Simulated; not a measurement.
# Where in k electrons pass: Ru(0001) / three layers of Tc(0001) / Ru(0001)

Electrons pass Ru(0001) / three layers of Tc(0001) / Ru(0001) along the stacking direction (PBE). Each point is one wave vector in the plane, which is kept on the way through; one spin is counted, at 0.01 eV from the Fermi level. The mesh has 30 × 30 points. All parts share one lattice in the plane, so those that would have another are stretched or squeezed there. The atoms stand where they were built, without relaxation.

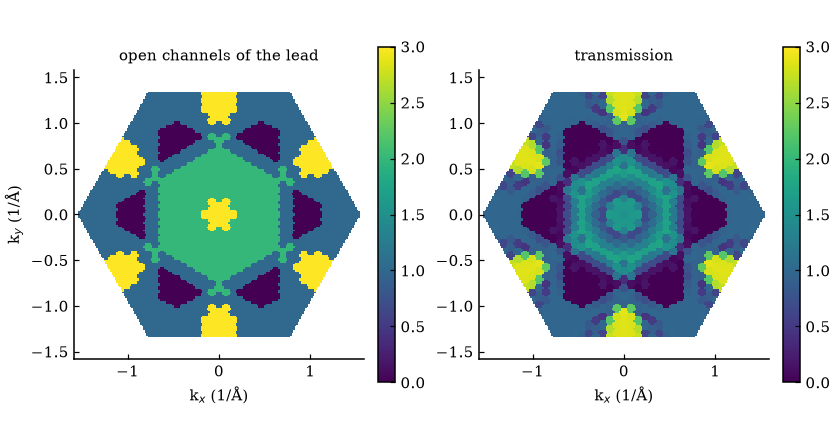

Averaged over the zone the lead offers 1.38 channels a cell and 0.97 passes, 71 %. Over 12 % of the zone the lead has no channel at this energy, so nothing can pass there.

Unless a measurement is named, the values are calculated.

Measured cost: 3.3 min on 4 threads of Intel Xeon 6975P-C (Granite Rapids), shared host (SCF and transmission, PBE, TcRu3, 12 atoms, k-mesh 16×16×1, cutoff 500 eV).
